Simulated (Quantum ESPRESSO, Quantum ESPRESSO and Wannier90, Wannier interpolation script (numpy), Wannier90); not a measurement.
# Spin Hall response of 1T WTe2 monolayer

How well does 1T WTe2 monolayer turn a charge current into a spin current?

Method: PBE, plane waves, spinors with spin–orbit coupling; Wannier interpolation, in Quantum ESPRESSO and Wannier90.

## (1) The structure

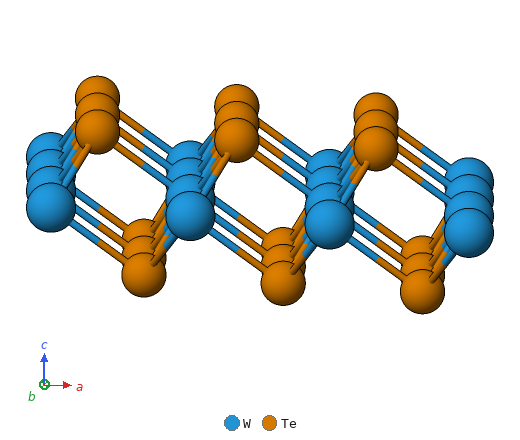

Start, viewed nearly edge on; tungsten blue, tellurium orange. 3×3×1 cells are drawn. Some periodic images of atoms are drawn too.

The cell holds 3 atoms: 1 W and 2 Te. Cell: a = 4.116 Å, b = 4.116 Å, c = 16.460 Å, α = 90.0°, β = 90.0°, γ = 120.0°. own sheet built from covalent radii, 13 A of vacuum; start for a relaxation. Vacuum lies along c.

 

## (2) Coarse relaxation

The built sheet is only a guess, so atoms and in-plane cell are relaxed first, cheaply: no spin–orbit coupling and a coarse mesh. The height of the cell is held.

The input, relax.in:

```
&control
  calculation = 'vc-relax', prefix = 'w', outdir = './tmp', pseudo_dir = './pseudo', forc_conv_thr = 2e-03, etot_conv_thr = 1e-5, nstep = 45
/
&system
  ibrav = 0, nat = 3, ntyp = 2
  ecutwfc = 72
  occupations = 'smearing', smearing = 'fd', degauss = 0.003675
/
&electrons
  conv_thr = 1e-09, mixing_beta = 0.4, electron_maxstep = 100
/
&ions
/
&cell
  cell_dofree = '2Dxy', press_conv_thr = 2.0
/
CELL_PARAMETERS angstrom
 4.1160000000 0.0000000000 0.0000000000
 -2.0580000000 3.5645610000 0.0000000000
 0.0000000000 0.0000000000 16.4600000000
ATOMIC_SPECIES
 W 1.0 W.upf
 Te 1.0 Te.upf
ATOMIC_POSITIONS crystal
 W 0.0000000000 0.0000000000 0.5000000000
 Te 0.3333333300 0.6666666700 0.6051655600
 Te 0.6666666700 0.3333333300 0.3948344400
K_POINTS automatic
 5 5 1 0 0 0
```

On the command line:

```
$ OMP_NUM_THREADS=1 mpirun -n 4 pw.x -nk 4 -in relax.in > relax.out
```

The program printed:

```text
[excerpt: banner, timings and solver notes left out]
Program PWSCF v.7.5 starts
     bravais-lattice index     =            0
     lattice parameter (alat)  =       7.7781  a.u.
     unit-cell volume          =    1629.7007 (a.u.)^3
     number of atoms/cell      =            3
     number of atomic types    =            2
     number of electrons       =        46.00
     number of Kohn-Sham states=           28
[...]
Called by electrons:
     Called by c_bands:
     Called by *egterg:
     Called by h_psi:
                                        0.00s GPU  (    1167 calls)
     General routines
     Parallel routines
=------------------------------------------------------------------------------=
   JOB DONE.
=------------------------------------------------------------------------------=
=------------------------------------------------------------------------------=
   JOB DONE.
=------------------------------------------------------------------------------=
[key lines of the parts left out:]
!    total energy              =    -571.10913616 Ry
the Fermi energy is     3.2864 ev
convergence has been achieved in  13 iterations
```

Run time: 5.4 min. Hardware: 4 MPI ranks of Arm Neoverse V1, shared host.

Over 13 geometries the lattice constant goes from 4.116 to 3.546 Å and the thickness between the outer atoms from 3.46 to 3.68 Å; the total force ends at 0.0011 eV/Å.

## (3) Relaxation

A finer mesh and a tighter force limit finish the relaxation; a new start also renews the basis for the changed cell.

The input, relax.in:

```
&control
  calculation = 'vc-relax', prefix = 'w', outdir = './tmp', pseudo_dir = './pseudo', forc_conv_thr = 4e-04, etot_conv_thr = 1e-5, nstep = 45
/
&system
  ibrav = 0, nat = 3, ntyp = 2
  ecutwfc = 72
  occupations = 'smearing', smearing = 'fd', degauss = 0.003675
/
&electrons
  conv_thr = 1e-09, mixing_beta = 0.4, electron_maxstep = 100
/
&ions
/
&cell
  cell_dofree = '2Dxy', press_conv_thr = 0.5
/
CELL_PARAMETERS angstrom
 3.5462062136 0.0000000000 0.0000000000
 -1.7731031068 3.0711046680 0.0000000000
 0.0000000000 0.0000000000 16.4600000000
ATOMIC_SPECIES
 W 1.0 W.upf
 Te 1.0 Te.upf
ATOMIC_POSITIONS crystal
 W 0.0000000000 -0.0000000000 0.5000000000
 Te 0.3333333333 0.6666666667 0.6117604338
 Te 0.6666666667 0.3333333333 0.3882395662
K_POINTS automatic
 7 7 1 0 0 0
```

The program printed:

```text
[excerpt: banner, timings and solver notes left out]
[banner, memory and clock lines left out]
     bravais-lattice index     =            0
     lattice parameter (alat)  =       6.7014  a.u.
     unit-cell volume          =    1209.7205 (a.u.)^3
     number of atoms/cell      =            3
     number of atomic types    =            2
     number of electrons       =        46.00
     number of Kohn-Sham states=           28
[...]
total   stress  (Ry/bohr**3)                   (kbar)     P=       -0.18
  -0.00000080  -0.00000000   0.00000000           -0.12       -0.00        0.00
  -0.00000000  -0.00000080   0.00000000           -0.00       -0.12        0.00
   0.00000000   0.00000000  -0.00000207            0.00        0.00       -0.30
     XML data file, charge density, pseudopotentials, collected wavefunctions
                                        0.00s GPU  (     786 calls)
                                        0.00s GPU  (     786 calls)
[key lines of the parts left out:]
!    total energy              =    -571.10716479 Ry
the Fermi energy is     3.6444 ev
convergence has been achieved in  13 iterations
```

It took 2.6 min on 4 MPI ranks.

Over 10 geometries the lattice constant goes from 3.546 to 3.516 Å and the thickness between the outer atoms from 3.68 to 3.73 Å; the total force ends at 9.0e-4 eV/Å.

## (4) The state with spin–orbit coupling

Without spin–orbit coupling the spin Hall conductivity of a non-magnetic crystal vanishes, so the run uses two-component states. It also sets the energy scale for the windows of the Wannier step.

The input, scf.in:

```
&control
  calculation = 'scf', prefix = 'w', outdir = './tmp', pseudo_dir = './pseudo'
/
&system
  ibrav = 0, nat = 3, ntyp = 2
  ecutwfc = 68
  occupations = 'smearing', smearing = 'fd', degauss = 0.003675
  nbnd = 59
  noncolin = .true., lspinorb = .true.
/
&electrons
  conv_thr = 1e-09, mixing_beta = 0.4, mixing_mode = 'plain', electron_maxstep = 100
/
CELL_PARAMETERS angstrom
 3.51558501 0.00000000 0.00000000
 -1.75779250 3.04458593 0.00000000
 0.00000000 0.00000000 16.46000000
ATOMIC_SPECIES
 W 1.0 W.upf
 Te 1.0 Te.upf
ATOMIC_POSITIONS crystal
 W -0.00000000 -0.00000000 0.50000000
 Te 0.33333333 0.66666667 0.61343074
 Te 0.66666667 0.33333333 0.38656926
K_POINTS automatic
 7 7 1 0 0 0
```

On the command line:

```
$ OMP_NUM_THREADS=1 mpirun -n 4 pw.x -nk 4 -in scf.in > scf.out
```

The program printed:

```text
[excerpt: banner, timings and solver notes left out]
[banner, memory and clock lines left out]
     bravais-lattice index     =            0
     lattice parameter (alat)  =       6.6435  a.u.
     unit-cell volume          =    1188.9190 (a.u.)^3
     number of atoms/cell      =            3
     number of atomic types    =            2
     number of electrons       =        46.00
     number of Kohn-Sham states=           59
     kinetic-energy cutoff     =      68.0000  Ry
     charge density cutoff     =     272.0000  Ry
     scf convergence threshold =      1.0E-09
     mixing beta               =       0.4000
     number of iterations used =            8  plain     mixing
     Exchange-correlation= PBE
                           (   1   4   3   4   0   0   0)
     Non magnetic calculation with spin-orbit
     celldm(1)=   6.643493  celldm(2)=   0.000000  celldm(3)=   0.000000
     celldm(4)=   0.000000  celldm(5)=   0.000000  celldm(6)=   0.000000
     crystal axes: (cart. coord. in units of alat)
               a(1) = (   1.000000   0.000000   0.000000 )
               a(2) = (  -0.500000   0.866025   0.000000 )
               a(3) = (   0.000000   0.000000   4.682009 )
     reciprocal axes: (cart. coord. in units 2 pi/alat)
               b(1) = (  1.000000  0.577350 -0.000000 )
               b(2) = (  0.000000  1.154701  0.000000 )
               b(3) = (  0.000000 -0.000000  0.213584 )
     PseudoPot. # 1 for W  read from file:
     ./pseudo/W.upf
     Pseudo is Norm-conserving + core correction, Zval = 14.0
     Generated using ONCVPSP code by D. R. Hamann
     PseudoPot. # 2 for Te read from file:
     ./pseudo/Te.upf
     Pseudo is Norm-conserving + core correction, Zval = 16.0
     Generated using ONCVPSP code by D. R. Hamann
     atomic species   valence    mass     pseudopotential
     W                14.00     1.00000     W ( 1.00)
     Te               16.00     1.00000     Te( 1.00)
     12 Sym. Ops., with inversion, found
   Cartesian axes
     site n.     atom                  positions (alat units)
         1        W      tau(   1) = (   0.0000000   0.0000000   2.3410044  )
         2        Te     tau(   2) = (  -0.0000000   0.5773503   2.8720881  )
         3        Te     tau(   3) = (   0.5000000   0.2886751   1.8099207  )
     number of k points=     8  Fermi-Dirac smearing, width (Ry)=  0.0037
                       cart. coord. in units 2pi/alat
        k(    1) = (   0.0000000   0.0000000   0.0000000), wk =   0.0204082
[... cut ...]
   -34.5816 -34.5816 -34.5752 -34.5752 -33.1736 -33.1736 -33.1609 -33.1609
   -33.1480 -33.1480 -33.1351 -33.1351 -33.1116 -33.1116 -33.1073 -33.1073
   -32.4842 -32.4842 -32.4412 -32.4412  -9.2089  -9.2089  -8.5614  -8.5614
    -1.7130  -1.7130  -0.8439  -0.8439   0.0463   0.0463   0.8028   0.8028
     1.0518   1.0518   1.9609   1.9609   2.6932   2.6932   3.9534   3.9534
     4.4582   4.4582   5.7164   5.7164   6.2815   6.2815   7.7450   7.7450
     8.4407   8.4407   9.1176
          k = 0.1429 0.4124 0.0000 ( 11237 PWs)   bands (ev):
   -70.8409 -70.8409 -42.2708 -42.2708 -34.6193 -34.6193 -34.6143 -34.6143
   -34.5838 -34.5838 -34.5757 -34.5757 -33.1751 -33.1751 -33.1576 -33.1576
   -33.1459 -33.1459 -33.1338 -33.1338 -33.1143 -33.1143 -33.1048 -33.1048
   -32.5199 -32.5199 -32.4312 -32.4312  -8.2769  -8.2769  -7.9940  -7.9940
    -1.9549  -1.9549  -1.4411  -1.4411  -0.5652  -0.5652   0.0744   0.0744
     0.5393   0.5393   1.1186   1.1186   3.0225   3.0225   3.8884   3.8884
     4.9175   4.9175   5.3038   5.3038   6.7564   6.7564   7.9443   7.9443
     8.7331   8.7331   9.3344
          k = 0.1429 0.5774 0.0000 ( 11272 PWs)   bands (ev):
   -70.8403 -70.8403 -42.2742 -42.2742 -34.6192 -34.6192 -34.6122 -34.6122
   -34.5848 -34.5848 -34.5762 -34.5762 -33.1760 -33.1760 -33.1567 -33.1567
   -33.1460 -33.1460 -33.1288 -33.1288 -33.1179 -33.1179 -33.1038 -33.1038
   -32.5361 -32.5361 -32.4263 -32.4263  -7.8370  -7.8370  -7.5170  -7.5170
    -2.9530  -2.9530  -1.7446  -1.7446  -0.4126  -0.4126   0.0424   0.0424
     0.3784   0.3784   0.9112   0.9112   2.8435   2.8435   4.4994   4.4994
     4.8972   4.8972   5.6903   5.6903   6.1066   6.1066   7.9027   7.9027
     8.2462   8.2462   9.9498
          k = 0.2857 0.4949 0.0000 ( 11241 PWs)   bands (ev):
   -70.8401 -70.8401 -42.2750 -42.2750 -34.6193 -34.6193 -34.6114 -34.6114
   -34.5828 -34.5828 -34.5784 -34.5784 -33.1770 -33.1770 -33.1563 -33.1563
   -33.1420 -33.1420 -33.1301 -33.1301 -33.1200 -33.1200 -33.1040 -33.1040
   -32.5311 -32.5311 -32.4336 -32.4336  -7.6244  -7.6244  -7.5628  -7.5628
    -2.2880  -2.2880  -1.5954  -1.5954  -0.9988  -0.9988  -0.3517  -0.3517
     0.1609   0.1609   0.3548   0.3548   3.5181   3.5181   3.7998   3.7998
     4.6975   4.6975   5.4307   5.4307   6.8440   6.8440   7.2486   7.2486
     9.0284   9.0284   9.5927
     the Fermi energy is     3.6498 ev
!    total energy              =    -571.20794827 Ry
     estimated scf accuracy    <          2.7E-10 Ry
     smearing contrib. (-TS)   =      -0.00049903 Ry
     internal energy E=F+TS    =    -571.20744924 Ry
     The total energy is F=E-TS. E is the sum of the following terms:
     one-electron contribution =   -1736.38460307 Ry
     hartree contribution      =     870.76506476 Ry
     xc contribution           =    -131.69944971 Ry
     ewald contribution        =     426.11153879 Ry
     convergence has been achieved in  10 iterations
     XML data file, charge density, pseudopotentials, collected wavefunctions
                                        0.00s GPU  (     115 calls)
                                        0.00s GPU  (     115 calls)
```

Wall time 72 s (4 MPI ranks); 4.8 min of CPU time.

Read from the output:

```yaml
fermi_energy: 3.650 eV
```

The run, held to time reversal, converged; its Fermi energy lies at 3.65 eV on this program's zero.

## (5) Reference path

A path that lies mostly off the mesh serves as the test of the interpolation.

The input, bands.in:

```
&control
  calculation = 'bands', prefix = 'w', outdir = './tmp', pseudo_dir = './pseudo', verbosity = 'low'
/
&system
  ibrav = 0, nat = 3, ntyp = 2
  ecutwfc = 68
  occupations = 'smearing', smearing = 'fd', degauss = 0.003675
  nbnd = 59
  noncolin = .true., lspinorb = .true.
/
&electrons
  conv_thr = 1e-09, mixing_beta = 0.4, mixing_mode = 'plain', electron_maxstep = 100, diago_full_acc = .true.
/
CELL_PARAMETERS angstrom
 3.51558501 0.00000000 0.00000000
 -1.75779250 3.04458593 0.00000000
 0.00000000 0.00000000 16.46000000
ATOMIC_SPECIES
 W 1.0 W.upf
 Te 1.0 Te.upf
ATOMIC_POSITIONS crystal
 W -0.00000000 -0.00000000 0.50000000
 Te 0.33333333 0.66666667 0.61343074
 Te 0.66666667 0.33333333 0.38656926
K_POINTS crystal_b
4
 0.00000000 0.00000000 0.00000000 10
 0.50000000 0.00000000 0.00000000 10
 0.33333333 0.33333333 0.00000000 10
 0.00000000 0.00000000 0.00000000 10
```

On the command line:

```
$ OMP_NUM_THREADS=1 mpirun -n 4 pw.x -nk 4 -in bands.in > bands.out
```

The program printed:

```text
[excerpt: banner, timings and solver notes left out]
[banner, memory and clock lines left out]
     bravais-lattice index     =            0
     lattice parameter (alat)  =       6.6435  a.u.
     unit-cell volume          =    1188.9190 (a.u.)^3
     number of atoms/cell      =            3
     number of atomic types    =            2
     number of electrons       =        46.00
     number of Kohn-Sham states=           59
     kinetic-energy cutoff     =      68.0000  Ry
     charge density cutoff     =     272.0000  Ry
     Exchange-correlation= PBE
[...]
-34.5770 -34.5770 -34.5764 -34.5764 -33.1724 -33.1724 -33.1664 -33.1664
   -33.1534 -33.1534 -33.1276 -33.1276 -33.1118 -33.1118 -33.1103 -33.1103
   -32.4647 -32.4647 -32.4268 -32.4268 -10.0957 -10.0957  -9.1029  -9.1029
    -2.7363  -2.7363   0.4815   0.4815   0.9126   0.9126   0.9129   0.9129
     2.1913   2.1913   2.9800   2.9800   2.9817   2.9817   4.3129   4.3129
     5.1355   5.1355   6.7096   6.7096   6.8734   6.8734   7.3059   7.3059
     7.4658   7.4658   8.2737
     XML data file, pseudopotentials, collected wavefunctions
                                        0.00s GPU  (     434 calls)
                                        0.00s GPU  (     434 calls)
```

Wall time 3.5 min (4 MPI ranks); 14 min of CPU time.

## (6) Non-self-consistent run

This interface needs every point of a uniform mesh, without symmetry, and many empty states for the outer window.

The input, nscf.in:

```
&control
  calculation = 'nscf', prefix = 'w', outdir = './tmp', pseudo_dir = './pseudo', verbosity = 'low'
/
&system
  ibrav = 0, nat = 3, ntyp = 2
  ecutwfc = 68
  occupations = 'smearing', smearing = 'fd', degauss = 0.003675
  nbnd = 122
  noncolin = .true., lspinorb = .true.
  nosym = .true., noinv = .true.
/
&electrons
  conv_thr = 1e-09, mixing_beta = 0.4, mixing_mode = 'plain', electron_maxstep = 100, diago_full_acc = .true.
/
CELL_PARAMETERS angstrom
 3.51558501 0.00000000 0.00000000
 -1.75779250 3.04458593 0.00000000
 0.00000000 0.00000000 16.46000000
ATOMIC_SPECIES
 W 1.0 W.upf
 Te 1.0 Te.upf
ATOMIC_POSITIONS crystal
 W -0.00000000 -0.00000000 0.50000000
 Te 0.33333333 0.66666667 0.61343074
 Te 0.66666667 0.33333333 0.38656926
K_POINTS crystal
25
 0.0000000000 0.0000000000 0.0000000000 0.04000000
 0.0000000000 0.2000000000 0.0000000000 0.04000000
 0.0000000000 0.4000000000 0.0000000000 0.04000000
 ... (the rest of the uniform mesh)
```

On the command line:

```
$ OMP_NUM_THREADS=1 mpirun -n 4 pw.x -nk 4 -in nscf.in > nscf.out
```

The program printed:

```text
[excerpt: banner, timings and solver notes left out]
[banner, memory and clock lines left out]
     bravais-lattice index     =            0
     lattice parameter (alat)  =       6.6435  a.u.
     unit-cell volume          =    1188.9190 (a.u.)^3
     number of atoms/cell      =            3
     number of atomic types    =            2
     number of electrons       =        46.00
     number of Kohn-Sham states=          122
     kinetic-energy cutoff     =      68.0000  Ry
     charge density cutoff     =     272.0000  Ry
[...]
16.6558  16.6558  16.7173  16.7173  17.5757  17.5757  17.6787  17.6787
    18.5120  18.5120  18.9190  18.9190  19.2948  19.2948  19.8684  19.8684
    20.0067  20.0067  20.1715  20.1715  20.4583  20.4583  20.7839  20.7839
    20.9791  20.9791  22.1402  22.1402  22.5652  22.5652  22.7040  22.7040
    23.2260  23.2260
     the Fermi energy is     3.4056 ev
     (compare with:     3.6498 eV, computed in scf)
     XML data file, pseudopotentials, collected wavefunctions
                                        0.00s GPU  (     473 calls)
                                        0.00s GPU  (     473 calls)
```

Elapsed: 10 min, on 4 MPI ranks.

## (7) Overlaps, projections and spin matrices

Overlaps between neighbouring points give spreads and the position operator; the spin matrices serve the spin current.

The input, pw2wan.in:

```
&inputpp
  outdir = './tmp', prefix = 'w', seedname = 'w'
  write_mmn = .true., write_amn = .true., write_spn = .true., spn_formatted = .true.
/
```

On the command line:

```
$ OMP_NUM_THREADS=1 mpirun -n 4 pw2wannier90.x -in pw2wan.in > pw2wannier90.out
```

The program printed:

```text
[excerpt: banner, timings and solver notes left out]
[banner, memory and clock lines left out]
     Reading nscf_save data
     ./tmp/w.save/
     IMPORTANT: XC functional enforced from input :
     Exchange-correlation= PBE
                           (   1   4   3   4   0   0   0)
     Any further DFT definition will be discarded
     Please, verify this is what you really want
     Reading collected, re-writing distributed wavefunctions
      Spin CASE ( non-collinear )
  Wannier mode is: standalone
  -----------------
  *** Reading nnkp
  -----------------
[...]
0.000000    0.000000    2.341004  2  1  1    1.000000
[... cut ...]
  *** Compute  A projections
  Number of local k points =       25
  AMN calculated
  ---------------
  *** Compute  M
  ---------------
  Number of local k points =       25
  MMN calculated
  ------------------
  *** Compute  Spin
  ------------------
  Number of local k points =       25
  SPIN calculated
  *** Orbital terms are not computed
  *** SHC terms are not computed
  ----------------
  *** Write bands
  ----------------
  *** Plot info is not printed
  *** Parity info is not printed
  ------------
  *** Stop pp
  ------------
     Internal routines:
     Internal routines:
```

Elapsed: 55 s, on 4 MPI ranks; 3.6 min of CPU time.

(Continued in part 2 of 3.)

[Logs and program files are shortened in this print: banners, set-up blocks, solver, clock and traceback lines can be left out without a mark of their own.]

[Logs are printed without paths, hosts, clocks, repeated set-up lines and the standing remarks that a program may print on its own settings, such as how far it seeks lower states.]

[Hosts, paths, dates, database ids (printed as entryN), source tags and the programs' standing remarks are cut or masked in the printed files.]

[Where a cell is said to come from a database of computed structures, the database is the Materials Project.]

[Lattice constants of own cells that a recipe calls measured were typed without a cited source.]
